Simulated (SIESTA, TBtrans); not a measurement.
# 5 atomic layers of GaAs(001), As-terminated, between Pd(100) leads (relaxed at zero bias, lead layers held): electron transport, part 3 of 3

Which level of theory is enough for the transmission of 5 atomic layers of GaAs(001), As-terminated, between Pd(100) leads (relaxed at zero bias, lead layers held)? The current runs along the third cell vector; the first and last atoms are layers of the leads.

SIESTA 5.4.2 and TBtrans 5.4.2; PBE, numerical atomic orbitals (DZP), PseudoDojo norm-conserving files converted to PSML; other levels are named step by step (the session's first sound run).

So far, conductance (G₀): step 5 (transmission at zero bias, case PBE, DZP, periodic) 0.413. Also open channels of the lead: step 5 3.16.

In doubt: a PseudoDojo file used here is known to give poor structures and forces (steps 6, 7), which bears on pressures, cells, forces and phonons.

### 6. The junction at zero bias, case basis SZP

This step: PBE, numerical atomic orbitals (SZP), PseudoDojo norm-conserving files converted to PSML; periodic run of the junction (SIESTA 5.4.2).

Changed here: basis SZP. A smaller basis is cheaper as a rule and a larger one more complete; the conductance shows what that is worth. The electrode was run again at this level first.

Contents of DEV.fdf:

```
SystemLabel DEV
NumberOfAtoms 31
NumberOfSpecies 3
%block ChemicalSpeciesLabel
  1 46 Pd
  2 33 As
  3 31 Ga
%endblock ChemicalSpeciesLabel
LatticeConstant 1.0 Ang
%block LatticeVectors
  3.940000 0.000000 0.000000
  0.000000 3.940000 0.000000
  0.000000 0.000000 33.124943
%endblock LatticeVectors
AtomicCoordinatesFormat Ang
%block AtomicCoordinatesAndAtomicSpecies
  0.000000 0.000000 0.985000 1
  1.970000 1.970000 0.985000 1
  1.970000 0.000000 2.955000 1
  0.000000 1.970000 2.955000 1
  0.000000 0.000000 4.925000 1
  1.970000 1.970000 4.925000 1
  1.970000 0.000000 6.895000 1
  0.000000 1.970000 6.895000 1
  0.000000 -0.000000 8.894626 1
  1.970000 1.970000 8.851846 1
  1.970000 0.000000 10.816961 1
  0.000000 1.970000 10.934837 1
  0.000000 0.000000 12.475234 2
  1.970000 -0.000000 14.100623 3
  1.970000 1.970000 15.578561 2
  -0.000000 1.970000 17.055749 3
  -0.000000 -0.000000 18.681321 2
  1.970000 0.000000 20.220633 1
  -0.000000 1.970000 20.337931 1
  0.000000 -0.000000 22.260767 1
  1.970000 1.970000 22.302811 1
  1.970000 0.000000 24.266859 1
  0.000000 1.970000 24.255044 1
  0.000000 0.000000 26.229943 1
  1.970000 1.970000 26.229943 1
  1.970000 0.000000 28.199943 1
  0.000000 1.970000 28.199943 1
  0.000000 0.000000 30.169943 1
  1.970000 1.970000 30.169943 1
  1.970000 0.000000 32.139943 1
  0.000000 1.970000 32.139943 1
%endblock AtomicCoordinatesAndAtomicSpecies
XC.Functional GGA
XC.Authors PBE
PAO.BasisSize SZP
PAO.EnergyShift 0.01 Ry
PAO.SplitNorm 0.15
Mesh.Cutoff 300 Ry
ElectronicTemperature 300 K
Spin non-polarized
MaxSCFIterations 200
SCF.MustConverge true
SCF.DM.Tolerance 0.0001
SCF.H.Tolerance 0.001 eV
SCF.Mixer.Method Pulay
SCF.Mixer.Weight 0.05
SCF.Mixer.History 10
WriteMullikenPop 1
%block kgrid.MonkhorstPack
  8 0 0 0.0
  0 8 0 0.0
  0 0 2 0.0
%endblock kgrid.MonkhorstPack
%block TS.Elecs
  Left
  Right
%endblock TS.Elecs
%block TS.Elec.Left
  HS ELEC.TSHS
  DM-init bulk
  chemical-potential Left
  semi-inf-direction -A3
  electrode-position 1
  bulk true
  Eta 0.0001 eV
  Out-of-core true
  tbt.Out-of-core false
%endblock TS.Elec.Left
%block TS.Elec.Right
  HS ELEC.TSHS
  DM-init bulk
  chemical-potential Right
  semi-inf-direction +A3
  electrode-position end -1
  bulk true
  Eta 0.0001 eV
  Out-of-core true
  tbt.Out-of-core false
%endblock TS.Elec.Right
%block TS.ChemPots
  Left
  Right
%endblock TS.ChemPots
%block TS.ChemPot.Left
  mu V/2
  contour.eq
    begin
      C-Left
      T-Left
    end
%endblock TS.ChemPot.Left
%block TS.Contour.C-Left
  part circle
  from -110.0 eV + V/2 to -10 kT + V/2
  points 40
  method g-legendre
%endblock TS.Contour.C-Left
%block TS.Contour.T-Left
  part tail
  from prev to inf
  points 10
  method g-fermi
%endblock TS.Contour.T-Left
%block TS.ChemPot.Right
  mu -V/2
  contour.eq
    begin
      C-Right
      T-Right
    end
%endblock TS.ChemPot.Right
%block TS.Contour.C-Right
  part circle
  from -110.0 eV - V/2 to -10 kT - V/2
  points 40
  method g-legendre
%endblock TS.Contour.C-Right
%block TS.Contour.T-Right
  part tail
  from prev to inf
  points 10
  method g-fermi
%endblock TS.Contour.T-Right
TS.Elecs.Neglect.Principal true
TS.Contours.Eq.Pole 2.5 eV
%block TS.Contours.nEq
  neq
%endblock TS.Contours.nEq
%block TS.Contour.nEq.neq
  part line
  from -|V|/2 - 5 kT to |V|/2 + 5 kT
  delta 0.02 eV
  method mid-rule
%endblock TS.Contour.nEq.neq
Diag.ParallelOverK true
SaveElectrostaticPotential true
DM.UseSaveDM true
SolutionMethod diagon
TS.HS.Save true
```

On the command line:

```console
$ OMP_NUM_THREADS=1 mpirun -n 4 siesta DEV.fdf > szp.scf0.out
```

Output:

```text
[...]
initatomlists: Number of atoms, orbitals, and projectors:     31   408   558
siesta: k-grid: Number of k-points = 77
Attempting to read DM from file... Failed...
InitMesh: MESH = 48 x 48 x 360 = 829440
[...]
iscf     Eharris(eV)        E_KS(eV)     FreeEng(eV)     dDmax    Ef(eV) dHmax(eV)
[...]
scf:   31  -108638.926094  -108638.926097  -108639.058994  0.000028 -5.422017  0.002005
   scf:   32  -108638.926093  -108638.926095  -108639.058994  0.000016 -5.422009  0.001135
   scf:   33  -108638.926092  -108638.926093  -108639.058994  0.000013 -5.422006  0.001106
   scf:   34  -108638.926074  -108638.926084  -108639.058994  0.000027 -5.421936  0.000789
[...]
SCF Convergence by DM+H criterion
max |DM_out - DM_in|         :     0.0000271571
max |H_out - H_in|      (eV) :     0.0007893076
SCF cycle converged after 34 iterations
siesta:         Total = -108638.926084
siesta:         Fermi =      -5.421936
Job completed
```

It took 4.4 min on 4 MPI ranks of Arm Neoverse V1, shared host; peak memory 1.3 GiB.

This step gave:

```
free energy  : -108639.0590 eV
Fermi energy : -5.422 eV
orbitals     : 408
lead step    : 0.01662 eV
```

Counted from each run's Fermi level, the end layer's on-site energies lie 0.017 eV from those of the bulk electrode, a small step on average. The largest force on an atom between the electrode layers is 0.33 eV/Å.

### 7. T(E) at 0 V, case basis SZP

This step: PBE, numerical atomic orbitals (SZP), PseudoDojo norm-conserving files converted to PSML; Hamiltonian of the periodic cell between leads' self-energies (TBtrans 5.4.2).

Contents of TBT.fdf:

```
TS.Voltage 0 eV
TBT.HS DEV.TSHS
%block TBT.k
  14 0 0 0.0
  0 14 0 0.0
  0 0 1 0.0
%endblock TBT.k
%block TBT.Contour.line
  from -1.02 eV to 1.02 eV
  delta 0.04 eV
  method mid-rule
%endblock TBT.Contour.line
TBT.T.Bulk true
TBT.DOS.Gf true
TBT.T.Eig 0
TBT.Elecs.Eta 0.0001 eV
%include DEV.fdf
```

On the command line:

```console
$ OMP_NUM_THREADS=1 mpirun -n 4 tbtrans TBT.fdf > szp.tbt0.out
```

Output:

```text
[set-up: chosen lines alone; mixer, timer, moment and ruler lines and repeats of a warning are left out throughout]
                           *  WELCOME TO TBtrans  *
reinit: Reading from file TBT.fdf
reinit: System Label: DEV
tbt: Number of transport k-points = 100
tbt: Electronic temperature (reference)             =  300.0000 K
tbt: No applied bias
tbt:           >> Electrodes <<
tbt: >> Left
tbt:   Chemical shift                               =    0.000000 eV
tbt:   Electronic temperature                       =  300.000000 K
[...]
tbt:   Electronic temperature                       =  300.000000 K
tbt:   Electrode self-energy imaginary Eta          =  0.1000E-03 eV
ts:              >> TBtrans contour <<
 Left principal cell is perfect!
 Right principal cell is perfect!
Region (15): [A]-device
  [ 9 -- 23 ]
  [ 1 -- 8 ]
  [ 9 -- 14 ]
  [ 24 -- 31 ]
  [ 17 -- 23 ]
Region (3): [TRI] device region
tbt: [memory] sum of electrode and sparse: 8.806 MB
tbt: Estimated file size of DEV.TBT.nc: 8.005 MB
[...]
Currents (ensure entire Fermi function window):
Left -> Right, V [V] / I [A]:  0.00000     V /  0.00000     A
Left -> Right, V [V] / P [W]:  0.00000     V /  0.00000     W
```

Run time: 2.7 min. Hardware: 4 MPI ranks; peak memory 0.21 GiB.

This step gave:

```yaml
transmission_at_the_fermi_level: 0.3706
open_channels_of_the_lead: 3.078
conductance: 0.3831 G₀
conductance_per_area: 1.91e14 S/m²
```

One spin. The transmission by energy, zero at the Fermi level:

| energy (eV) | transmission |
| --- | --- |
| -1.000 | 0.432 |
| -0.840 | 0.587 |
| -0.680 | 0.504 |
| -0.600 | 0.582 |
| -0.520 | 0.562 |
| -0.440 | 0.556 |
| -0.400 | 0.522 |
| -0.240 | 0.471 |
| -0.080 | 0.413 |
| 0.000 | 0.371 |
| 0.080 | 0.346 |
| 0.240 | 0.268 |
| 0.400 | 0.314 |
| 0.520 | 0.254 |
| 0.640 | 0.318 |
| 0.680 | 0.305 |
| 0.840 | 0.291 |
| 1.000 | 0.349 |

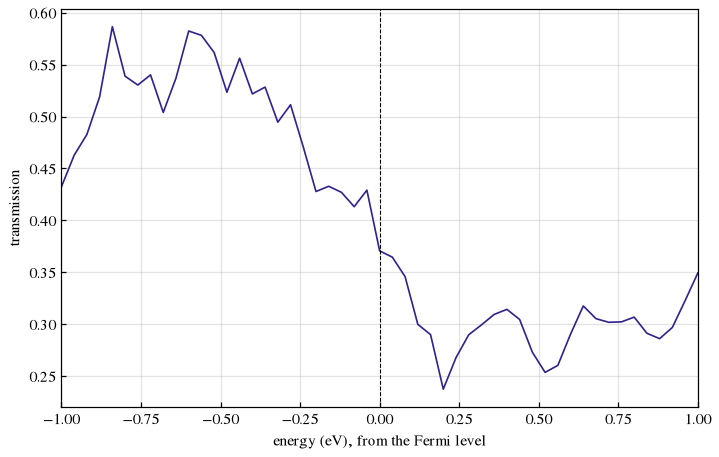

Transmission against energy.

The conductance is 0.383 G0, 7.1 % under that of the case PBE, DZP, periodic. Per area that is a resistance of 0.00523 Ω µm², or 4.57 fΩ m² once the contact resistance of the lead's 3.059 channels (thermal mean) is taken off.

### 8. Levels compared

This step: transmission of one junction over levels of basis, functional and code, with cost (SIESTA post-processed).

The levels are set side by side. They share one geometry, unless a row names other leads, so they differ by the settings that each row names.

Times from shared hosts. Ladder, by row:

| level | program | T at E_F, sum over listed spins | conductance (G0) | r.m.s. of T(E) from the first row | core-minutes, all zero-bias steps |
| --- | --- | --- | --- | --- | --- |
| PBE, DZP, periodic | TBtrans | 0.4069 | 0.4126 | 0 | 75.04 |
| basis SZP | TBtrans | 0.3706 | 0.3831 | 0.03342 | 29.47 |

1e-10 stands for smaller values and for energies where a level's lead has no channel. The transmission by energy, zero at the Fermi level:

| energy (eV) | PBE, DZP, periodic | basis SZP |
| --- | --- | --- |
| -1.000 | 0.422 | 0.432 |
| -0.840 | 0.527 | 0.587 |
| -0.800 | 0.515 | 0.539 |
| -0.760 | 0.531 | 0.530 |
| -0.600 | 0.597 | 0.582 |
| -0.400 | 0.546 | 0.522 |
| -0.200 | 0.459 | 0.428 |
| 0.000 | 0.407 | 0.371 |
| 0.200 | 0.254 | 0.237 |
| 0.400 | 0.329 | 0.314 |
| 0.600 | 0.343 | 0.290 |
| 0.640 | 0.362 | 0.318 |
| 0.800 | 0.341 | 0.307 |
| 1.000 | 0.391 | 0.349 |

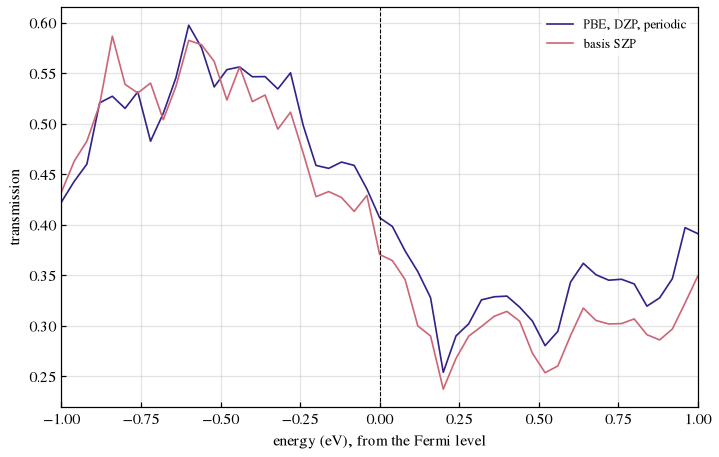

Transmission against energy.

### 9. What came out

```
conductance, PBE, DZP, periodic                                                      : 0.413 G₀
conductance, basis SZP                                                               : 0.383 G₀
largest force component left on a free atom in the relaxation shown, at its settings : 0.0769 eV/Å
```

In words: The conductance is 0.413 G0 by PBE, DZP, periodic and spans 0.383 (basis SZP) to 0.413 G0 (PBE, DZP, periodic) over the 2 levels of the ladder counted here; side tests aren't counted. So the choice hardly matters here. In the case PBE, DZP, periodic the junction passes 13 % of what the lead's channels allow. Among rungs that give a conductance the cost spans 29 to 75 core-minutes on shared hosts, where costs within about 30 % count as alike and the number of cycles enters too; among the ladder's rungs the cheapest within 10 % of the conductance by PBE, DZP, periodic is basis SZP, a match at the Fermi level that need not hold over the whole curve. In the case basis SZP T(E) doesn't run one way near the Fermi level; it lies from 0.35 to 0.43 within 0.08 eV. The transverse mesh and the energy step were not refined, so the conductance is not shown to be converged. The join to the bulk electrodes is poor in 1 of the transmission runs shown, as the density of states beside them shows, so differences of a few per cent between cases aren't significant. The barrier is strained to the lead's lattice, with one termination and registry; semilocal functionals give it too small a gap. Of the session's 8 records, 1 is not shown: repeated electrode runs and relaxations, cycles of the same form as earlier ones, some side tests of settings, or summaries that rest on unsound runs.

[Logs are printed without paths, hosts, clocks, repeated set-up lines and the standing remarks that a program may print on its own settings, such as how far it seeks lower states.]

[Hosts, paths, dates, database ids (printed as entryN), source tags and the programs' standing remarks are cut or masked in the printed files.]

[The hand estimate by Mott's formula is printed only where it lies within 25 % of the full integral.]
